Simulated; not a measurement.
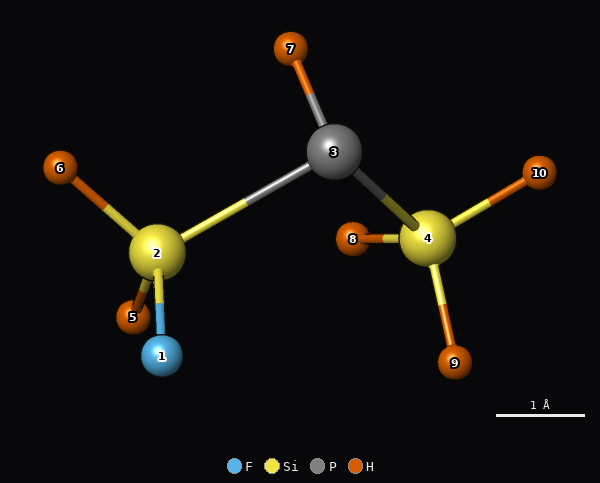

**Figure 1.** The starting structure (ball-and-stick view, seen at a tilt; atoms are numbered from 1 in the order of the input).

# Nudged elastic band, with input and output: Si₂PH₆F

System: Si₂PH₆F, SMILES F[SiH2]P[SiH3].
Method: RKS r2SCAN-D4/6-31G.

It belongs to a series of runs on one base structure; here: band between the two ends. Figures and captions count atoms from 1; the log counts them from 0 in places.

## Output
```
Engine: dft, x86_64-unknown-linux-gnu
Functional definition: r2SCAN
  parameter k0 = 0.174
  parameter k1 = 0.065
  parameter a1 = 4.9479
  exchange = r2scan_x(k0 = k0, k1 = k1, a1 = a1)
  correlation = r2scan_c
738 factors; integrals over basis functions are off by at most 2.3e-4 eV
mean field evaluation 1: about -27850.1984 eV, gradient 3.1e1 eV
mean field evaluation 2: about -27844.4109 eV, gradient 6.7e1 eV
mean field evaluation 4: about -27851.9793 eV, gradient 2.9e0 eV
mean field evaluation 8: about -27852.0027 eV, gradient 2.1e-2 eV
mean field -27852.00267737 eV, -1023.5422196278 hartree, gradient 3.9e-5 eV, S^2 0.000000; 0 other end points of the search recorded, 0 dependent functions left out
the calculation of the forces begins
reference -27852.00268934 eV, -1023.5422200678 hartree; 29, 29 occupied and 31, 31 virtual orbitals, 738 factors
738 factors; integrals over basis functions are off by at most 2.4e-4 eV
mean field evaluation 16: about -27845.3975 eV, gradient 6.4e1 eV
mean field -27852.11433393 eV, -1023.5463229309 hartree, gradient 4.7e-5 eV, S^2 0.000000; 0 other end points of the search recorded, 0 dependent functions left out
[... from here on the field's lines of each further geometry are left out, up to the last ...]
NEB iter   1: max|band force component| = 1.956e2 eV/Å  barrier→ = 88.3873 eV  barrier← = 88.5000 eV  Δτ_max = 0.2000 Å  (166 SCF iters)
NEB iter   2: max|band force component| = 9.557e1 eV/Å  barrier→ = 42.9912 eV  barrier← = 43.1039 eV  Δτ_max = 0.2000 Å  (143 SCF iters)
NEB iter   3: max|band force component| = 4.641e1 eV/Å  barrier→ = 20.8947 eV  barrier← = 21.0074 eV  Δτ_max = 0.1970 Å  (144 SCF iters)
NEB iter   4: max|band force component| = 2.056e1 eV/Å  barrier→ = 10.3073 eV  barrier← = 10.4200 eV  Δτ_max = 0.2000 Å  (145 SCF iters)
NEB iter   5: max|band force component| = 9.047e0 eV/Å  barrier→ = 5.2602 eV  barrier← = 5.3729 eV  Δτ_max = 0.1989 Å  (140 SCF iters)
NEB iter   6: max|band force component| = 4.757e0 eV/Å  barrier→ = 2.7462 eV  barrier← = 2.8589 eV  Δτ_max = 0.2000 Å  (140 SCF iters)
NEB iter   7: max|band force component| = 2.808e0 eV/Å  barrier→ = 1.3980 eV  barrier← = 1.5107 eV  Δτ_max = 0.1994 Å  (145 SCF iters)
NEB iter   8: max|band force component| = 2.105e0 eV/Å  barrier→ = 0.6344 eV  barrier← = 0.7471 eV  Δτ_max = 0.2000 Å  (140 SCF iters)
NEB iter   9: max|band force component| = 2.216e0 eV/Å  barrier→ = 0.5431 eV  barrier← = 0.6558 eV  Δτ_max = 0.1018 Å  (133 SCF iters)
NEB iter  10: max|band force component| = 2.158e0 eV/Å  barrier→ = 0.5023 eV  barrier← = 0.6150 eV  Δτ_max = 0.1991 Å  (134 SCF iters)
NEB iter  11: max|band force component| = 2.327e0 eV/Å  barrier→ = 0.3642 eV  barrier← = 0.4769 eV  Δτ_max = 0.2000 Å  (136 SCF iters)
NEB iter  12: max|band force component| = 2.052e0 eV/Å  barrier→ = 0.4720 eV  barrier← = 0.5847 eV  Δτ_max = 0.1863 Å  (134 SCF iters)
NEB iter  13: max|band force component| = 1.879e0 eV/Å  barrier→ = 0.5292 eV  barrier← = 0.6419 eV  Δτ_max = 0.1990 Å  (133 SCF iters)
NEB iter  14: max|band force component| = 1.780e0 eV/Å  barrier→ = 0.4582 eV  barrier← = 0.5709 eV  Δτ_max = 0.1969 Å  (134 SCF iters)
NEB iter  15: max|band force component| = 1.676e0 eV/Å  barrier→ = 0.3698 eV  barrier← = 0.4825 eV  Δτ_max = 0.2000 Å  (132 SCF iters)
NEB iter  16: max|band force component| = 7.976e-1 eV/Å  barrier→ = 0.1385 eV  barrier← = 0.2512 eV  Δτ_max = 0.1743 Å  (131 SCF iters)
NEB iter  17: max|band force component| = 2.613e-1 eV/Å  barrier→ = 0.0240 eV  barrier← = 0.1367 eV  CI = image 3  Δτ_max = 0.1479 Å  (133 SCF iters)
NEB iter  18: max|band force component| = 1.902e-1 eV/Å  barrier→ = 0.0114 eV  barrier← = 0.1241 eV  CI = image 2  Δτ_max = 0.1283 Å  (135 SCF iters)
NEB iter  19: max|band force component| = 2.953e-1 eV/Å  barrier→ = 0.0102 eV  barrier← = 0.1229 eV  CI = image 1  Δτ_max = 0.0645 Å  (129 SCF iters)
NEB iter  20: max|band force component| = 1.698e-1 eV/Å  barrier→ = 0.0104 eV  barrier← = 0.1231 eV  CI = image 1  Δτ_max = 0.0624 Å  (137 SCF iters)
NEB iter  21: max|band force component| = 1.627e-1 eV/Å  barrier→ = 0.0112 eV  barrier← = 0.1239 eV  CI = image 1  Δτ_max = 0.0379 Å  (130 SCF iters)
NEB iter  22: max|band force component| = 9.778e-2 eV/Å  barrier→ = 0.0118 eV  barrier← = 0.1245 eV  CI = image 1  Δτ_max = 0.0312 Å  (123 SCF iters)
the calculation of the forces begins
reference -27852.09829136 eV, -1023.5457333772 hartree; 29, 29 occupied and 31, 31 virtual orbitals, 738 factors
738 factors; integrals over basis functions are off by at most 2.4e-4 eV
mean field -27851.99007054 eV, -1023.5417563354 hartree, gradient 9.4e-6 eV, S^2 0.000000; 1 other end points of the search recorded, 0 dependent functions left out
the calculation of the forces begins
reference -27851.99008240 eV, -1023.5417567713 hartree; 29, 29 occupied and 31, 31 virtual orbitals, 738 factors
NEB iter  23: max|band force component| = 4.636e-2 eV/Å  barrier→ = 0.0122 eV  barrier← = 0.1249 eV  CI = image 1  Δτ_max = 0.0000 Å  (248 SCF iters)
```

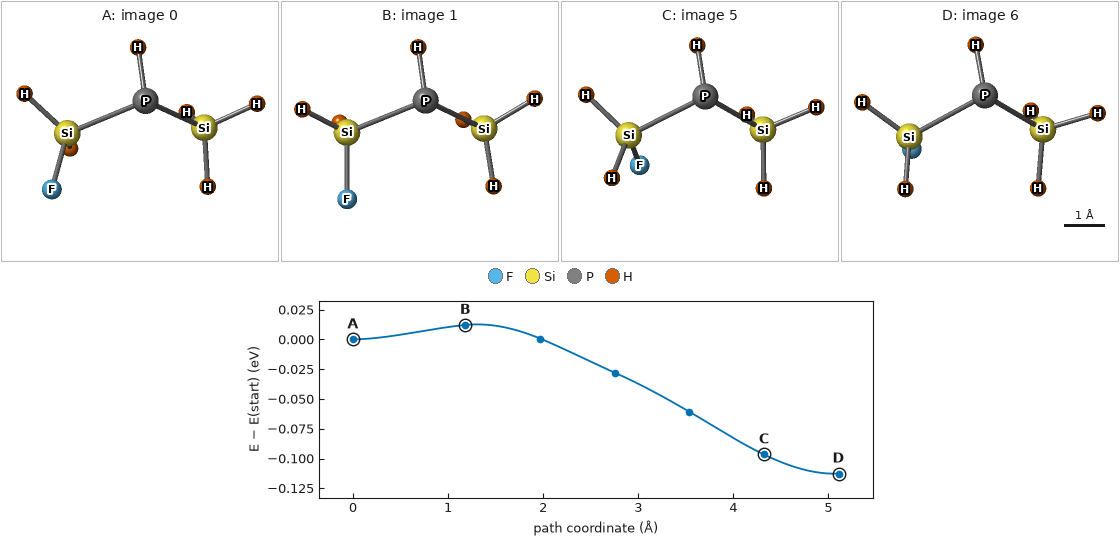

**Figure 2.** Images of the last band (counted from 0; ball-and-stick, seen at a tilt) above the energy along the path; the line is a cubic interpolation that uses the forces. The highest image is number 1, 0.012 eV above the start and 0.125 eV above the end (the climbing image); the end lies 0.113 eV below the start. The path is 5.11 Å long. The band converged in 23 iterations.

```
Total energy: -27852.04846189 eV, -1023.5439021780 hartree
Atom 0 at    -1.858853     0.287125     1.831250 Å, force     0.013496     0.018348    -0.017502 eV/Å
Atom 1 at    -1.101317     1.241294     0.635281 Å, force    -0.016587    -0.002744     0.015352 eV/Å
Atom 2 at     1.120444     0.582751     0.542355 Å, force    -0.000512    -0.002196     0.001548 eV/Å
Atom 3 at     0.899626    -1.474690    -0.538045 Å, force     0.006308     0.000707    -0.007658 eV/Å
Atom 4 at    -1.864806     1.026505    -0.644674 Å, force     0.004626    -0.003933     0.008350 eV/Å
Atom 5 at    -1.152197     2.679614     1.061843 Å, force    -0.005435    -0.007648    -0.004275 eV/Å
Atom 6 at     1.429372     1.367603    -0.640361 Å, force     0.001068    -0.001808     0.002186 eV/Å
Atom 7 at    -0.063632    -1.428993    -1.694372 Å, force     0.001958     0.003208     0.002711 eV/Å
Atom 8 at     0.416076    -2.459372     0.481235 Å, force    -0.001797    -0.000673     0.000572 eV/Å
Atom 9 at     2.258486    -1.873037    -1.031612 Å, force    -0.003126    -0.003260    -0.001285 eV/Å
Dipole moment:     0.053377     0.150469    -0.561816 e Å
this run last wrote the band of iteration 23 to [file]
```

## The last band as extended XYZ (Å, eV, eV/Å)
```
10
Properties=species:S:1:pos:R:3:forces:R:3 image=0 energy=-27852.06064
F    -1.7607    0.7360    2.2219    0.0000  -0.0027   0.0061
Si   -1.1194    1.1677    0.7010    0.0077   0.0095  -0.0131
P     1.0957    0.4875    0.6488    0.0071   0.0009  -0.0033
Si    0.9099   -1.4328   -0.6587   -0.0039  -0.0106   0.0047
H    -1.9924    0.5115   -0.3332   -0.0034  -0.0008   0.0006
H    -1.1631    2.6640    0.5837   -0.0004  -0.0024  -0.0004
H     1.4933    1.3891   -0.4158   -0.0085   0.0053   0.0082
H     0.1564   -1.1989   -1.9402   -0.0012   0.0032  -0.0011
H     0.1741   -2.4460    0.1657    0.0010  -0.0032  -0.0028
H     2.2894   -1.9293   -0.9703    0.0017   0.0007   0.0011
10
Properties=species:S:1:pos:R:3:forces:R:3 image=1 energy=-27852.04845
F    -1.8589    0.2871    1.8313    0.0135   0.0183  -0.0175
Si   -1.1013    1.2413    0.6353   -0.0166  -0.0027   0.0154
P     1.1204    0.5828    0.5424   -0.0005  -0.0022   0.0015
Si    0.8996   -1.4747   -0.5380    0.0063   0.0007  -0.0077
H    -1.8648    1.0265   -0.6447    0.0046  -0.0039   0.0083
H    -1.1522    2.6796    1.0618   -0.0054  -0.0076  -0.0043
H     1.4294    1.3676   -0.6404    0.0011  -0.0018   0.0022
H    -0.0636   -1.4290   -1.6944    0.0020   0.0032   0.0027
H     0.4161   -2.4594    0.4812   -0.0018  -0.0007   0.0006
H     2.2585   -1.8730   -1.0316   -0.0031  -0.0033  -0.0013
10
Properties=species:S:1:pos:R:3:forces:R:3 image=2 energy=-27852.05984
F    -1.8168    0.0222    1.4755   -0.0034  -0.0114  -0.0071
Si   -1.0607    1.2721    0.5885    0.0025   0.0042  -0.0246
P     1.1779    0.6670    0.4502    0.0167   0.0093  -0.0144
Si    0.8649   -1.4727   -0.4408   -0.0156  -0.0044   0.0072
H    -1.7533    1.3521   -0.7453    0.0042   0.0114  -0.0030
H    -1.2069    2.5559    1.3498   -0.0013  -0.0137   0.0188
H     1.4234    1.3326   -0.8178   -0.0027   0.0019   0.0044
H    -0.2037   -1.4945   -1.5007   -0.0059  -0.0028   0.0127
H     0.4876   -2.3829    0.6843    0.0047   0.0020   0.0049
H     2.1707   -1.9031   -1.0408    0.0009   0.0035   0.0011
10
Properties=species:S:1:pos:R:3:forces:R:3 image=3 energy=-27852.08852
F    -1.8514   -0.1410    1.0594   -0.0250  -0.0519  -0.0161
Si   -1.0265    1.2891    0.6054    0.0050   0.0475   0.0106
P     1.2111    0.6992    0.3693    0.0090   0.0087   0.0182
Si    0.8400   -1.4739   -0.4179   -0.0271  -0.0192   0.0008
H    -1.6462    1.7915   -0.6708    0.0106   0.0117   0.0210
H    -1.2010    2.2736    1.7229    0.0060  -0.0118  -0.0122
H     1.3858    1.3070   -0.9360   -0.0016   0.0042  -0.0322
H    -0.2783   -1.5386   -1.4211    0.0175  -0.0052   0.0082
H     0.5298   -2.3440    0.7582    0.0066   0.0196   0.0008
H     2.1200   -1.9141   -1.0665   -0.0011  -0.0037   0.0010
10
Properties=species:S:1:pos:R:3:forces:R:3 image=4 energy=-27852.12132
F    -1.9394   -0.1709    0.6610   -0.0009   0.0053  -0.0218
Si   -1.0302    1.2856    0.6374   -0.0021  -0.0064   0.0021
P     1.1986    0.7511    0.2521   -0.0032  -0.0013  -0.0069
Si    0.8691   -1.4730   -0.4041    0.0027   0.0042  -0.0016
H    -1.5905    2.1647   -0.4442    0.0018   0.0237   0.0083
H    -1.1856    1.9134    1.9880    0.0016  -0.0170   0.0141
H     1.2601    1.2938   -1.0913   -0.0070  -0.0018  -0.0178
H    -0.1834   -1.6100   -1.4647    0.0044  -0.0100   0.0045
H     0.4971   -2.2592    0.8121    0.0007   0.0066   0.0117
H     2.1874   -1.9468   -0.9433    0.0018  -0.0032   0.0071
10
Properties=species:S:1:pos:R:3:forces:R:3 image=5 energy=-27852.15727
F    -2.0412   -0.0757    0.2332   -0.0060   0.0076  -0.0179
Si   -1.0424    1.2374    0.7100   -0.0023   0.0098  -0.0165
P     1.1685    0.7835    0.2005    0.0004   0.0044  -0.0055
Si    0.9066   -1.4460   -0.4569   -0.0013  -0.0038   0.0030
H    -1.5068    2.4681   -0.0151    0.0062  -0.0007   0.0204
H    -1.1965    1.3757    2.1925    0.0032  -0.0160   0.0149
H     1.1576    1.3491   -1.1334   -0.0072   0.0002  -0.0144
H    -0.0603   -1.5992   -1.5922    0.0051  -0.0071   0.0037
H     0.4357   -2.2105    0.7413    0.0012   0.0065   0.0040
H     2.2620   -1.9337   -0.8770    0.0007  -0.0009   0.0083
10
Properties=species:S:1:pos:R:3:forces:R:3 image=6 energy=-27852.17334
F    -2.1253    0.1191   -0.0191   -0.0019  -0.0026   0.0031
Si   -1.0359    1.2285    0.7062    0.0006   0.0002  -0.0030
P     1.1266    0.8547    0.0082    0.0027  -0.0050   0.0035
Si    0.9434   -1.4348   -0.4183    0.0002  -0.0016   0.0012
H    -1.4639    2.6157    0.3286    0.0009  -0.0001   0.0005
H    -1.0996    0.9998    2.1857   -0.0011   0.0014  -0.0022
H     0.9696    1.3183   -1.3546   -0.0012   0.0019  -0.0015
H     0.0160   -1.7386   -1.5559   -0.0001   0.0021  -0.0005
H     0.4355   -2.0608    0.8463    0.0003   0.0019  -0.0010
H     2.3168   -1.9531   -0.7244   -0.0006   0.0016  -0.0002
```

The run was set up as follows.

## Input
```yaml
crystal:
  periodic: [false, false, false]
  atoms:
    - { symbol: F, position_ang: [-1.760674, 0.736, 2.221857] }
    - { symbol: Si, position_ang: [-1.119445, 1.16767, 0.700996] }
    - { symbol: P, position_ang: [1.095687, 0.487502, 0.648766] }
    - { symbol: Si, position_ang: [0.909892, -1.432791, -0.658652] }
    - { symbol: H, position_ang: [-1.992443, 0.51152, -0.333194] }
    - { symbol: H, position_ang: [-1.163096, 2.664004, 0.583714] }
    - { symbol: H, position_ang: [1.493328, 1.389099, -0.415813] }
    - { symbol: H, position_ang: [0.156441, -1.198901, -1.940163] }
    - { symbol: H, position_ang: [0.174143, -2.445962, 0.165677] }
    - { symbol: H, position_ang: [2.289367, -1.929341, -0.970288] }
basis:
  gaussian: { orbitals: "6-31G" }
hamiltonian:
  xc: r2scan
  dispersion: d4
neb:
  order_check: false
  images: 5
  f_tol: 0.05
  max_iterations: 60
  final_atoms:
    - { symbol: F, position_ang: [-2.12530063, 0.11908174, -0.01905022] }
    - { symbol: Si, position_ang: [-1.03586599, 1.22848011, 0.70624253] }
    - { symbol: P, position_ang: [1.12661543, 0.8547017, 0.00820669] }
    - { symbol: Si, position_ang: [0.94335153, -1.43479833, -0.41825717] }
    - { symbol: H, position_ang: [-1.46393054, 2.61570883, 0.32862465] }
    - { symbol: H, position_ang: [-1.09964572, 0.99984542, 2.18573012] }
    - { symbol: H, position_ang: [0.96960139, 1.31834102, -1.35461867] }
    - { symbol: H, position_ang: [0.01604618, -1.73864475, -1.55585972] }
    - { symbol: H, position_ang: [0.43552635, -2.06080867, 0.84625958] }
    - { symbol: H, position_ang: [2.316802, -1.95310707, -0.7243778] }
  initial_path:
    images:
      - { positions_ang: [[-1.760674, 0.736, 2.221857], [-1.119445, 1.16767, 0.700996], [1.095687, 0.487502, 0.648766], [0.909892, -1.432791, -0.658652], [-1.992443, 0.51152, -0.333194], [-1.163096, 2.664004, 0.583714], [1.493328, 1.389099, -0.415813], [0.156441, -1.198901, -1.940163], [0.174143, -2.445962, 0.165677], [2.289367, -1.929341, -0.970288]] }
      - { positions_ang: [[-1.65988654, 1.02255941, 2.20077416], [-1.1057141, 1.09273389, 0.71100077], [1.05757239, 0.41324088, 0.72112857], [0.89147508, -1.36337877, -0.6772243], [-1.98440722, 0.26861615, -0.08336401], [-1.16898378, 2.42847109, 0.26614294], [1.54050723, 1.35276338, -0.23074392], [0.1949123, -0.98258069, -1.93704451], [0.08369411, -2.41066178, 0.02570619], [2.23403053, -1.87296357, -0.9934759]] }
      - { positions_ang: [[-1.55909908, 1.30911882, 2.17969133], [-1.0919832, 1.01779779, 0.72100554], [1.01945779, 0.33897976, 0.79349115], [0.87305815, -1.29396655, -0.6957966], [-1.97637145, 0.0257123, 0.16646598], [-1.17487156, 2.19293818, -0.05142813], [1.58768646, 1.31642776, -0.04567484], [0.23338361, -0.76626038, -1.93392601], [-0.00675479, -2.37536155, -0.11426462], [2.17869406, -1.81658613, -1.0166638]] }
      - { positions_ang: [[-1.45831162, 1.59567823, 2.15860849], [-1.0782523, 0.94286168, 0.73101031], [0.98134318, 0.26471864, 0.86585372], [0.85464123, -1.22455432, -0.7143689], [-1.96833567, -0.21719155, 0.41629597], [-1.18075935, 1.95740527, -0.36899919], [1.63486569, 1.28009214, 0.13939424], [0.27185491, -0.54994007, -1.93080752], [-0.09720368, -2.34006133, -0.25423542], [2.1233576, -1.7602087, -1.0398517]] }
      - { positions_ang: [[-1.68064129, 1.1034794, 1.43272225], [-1.06412353, 1.03806783, 0.72275438], [1.02976727, 0.46137966, 0.57997138], [0.88421133, -1.29463566, -0.61566499], [-1.80020063, 0.72710858, 0.3870722], [-1.15372147, 1.63821865, 0.48257725], [1.41311093, 1.29284177, -0.35861006], [0.18658534, -0.94617496, -1.80582492], [0.080373, -2.24697711, 0.11259624], [2.18783907, -1.82450816, -0.93469373]] }
      - { positions_ang: [[-1.90297096, 0.61128057, 0.70683601], [-1.04999476, 1.13327397, 0.71449846], [1.07819135, 0.65804068, 0.29408904], [0.91378143, -1.36471699, -0.51696108], [-1.63206558, 1.6714087, 0.35784842], [-1.1266836, 1.31903203, 1.33415368], [1.19135616, 1.3055914, -0.85661437], [0.10131576, -1.34240985, -1.68084232], [0.25794967, -2.15389289, 0.47942791], [2.25232053, -1.88880762, -0.82953576]] }
      - { positions_ang: [[-2.12530063, 0.11908174, -0.01905022], [-1.03586599, 1.22848011, 0.70624253], [1.12661543, 0.8547017, 0.00820669], [0.94335153, -1.43479833, -0.41825717], [-1.46393054, 2.61570883, 0.32862465], [-1.09964572, 0.99984542, 2.18573012], [0.96960139, 1.31834102, -1.35461867], [0.01604618, -1.73864475, -1.55585972], [0.43552635, -2.06080867, 0.84625958], [2.316802, -1.95310707, -0.7243778]] }
```

Launched with:
```bash
dft run input.yaml --threads 1 --pin off --max-ram 2048MiB --backend cpu --events-out ev --progress --plain --runs-dir out
```

## Summary

```json
{"quantity": "outcome", "value": "converged"}
{"quantity": "highest image above the start", "value": "0.012 eV"}
{"quantity": "highest image above the end", "value": "0.125 eV"}
{"quantity": "hardware", "value": "1 thread of Intel Xeon (Granite Rapids), 32 GiB of memory available, shared host"}
{"quantity": "wall time", "value": "5.3 min"}
{"quantity": "peak memory", "value": "0.15 GiB"}
```

## Notes

Whether the highest image is a saddle point, and of what order, was not checked.
